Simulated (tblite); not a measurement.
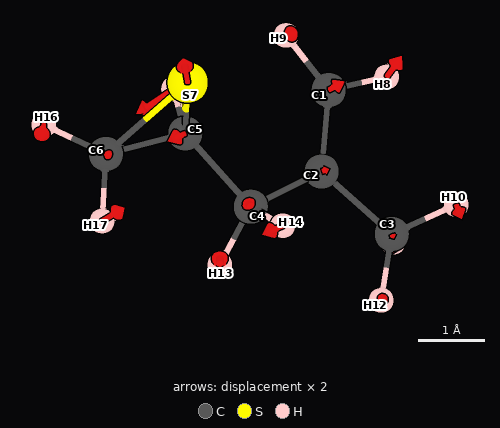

This is a relaxation of C$_{6}$H$_{10}$S (charge +1, multiplicity 2). The starting structure is drawn; red arrows show the displacements, 2 times their true length. The two geometries are superimposed by the best rigid fit.

Style: ball-and-stick. Shown at a tilt.

Computed with tblite 0.8.0, GFN2-xTB geometry optimisation, gas phase. 

Q: What did the optimiser do to the structure, and how much energy did it gain?

A: After 69 geometry steps the energy has fallen by 35.0 kJ/mol. The atom that moves furthest after the best rigid fit is an H atom (0.38 Å). Largest moves by element: H 0.38 Å, S 0.33 Å, C 0.20 Å. Near-neighbour distances that change, for instance: C–C 1.519 → 1.484 Å, C–H 1.116 → 1.083 Å, C–C 1.321 → 1.349 Å, C–S 1.816 → 1.796 Å. Bond angles that change, for instance: C–C–C 107.9° → 116.5°, C–C–H 128.7° → 123.6°, C–C–H 115.3° → 120.4°.

The GFN2-xTB geometry optimisation behind this (17 atoms in its input) took 0.48 s of wall time on one thread of Arm Neoverse V1, with a peak memory of 0.17 GiB. The host was shared with other jobs, which can slow a run.
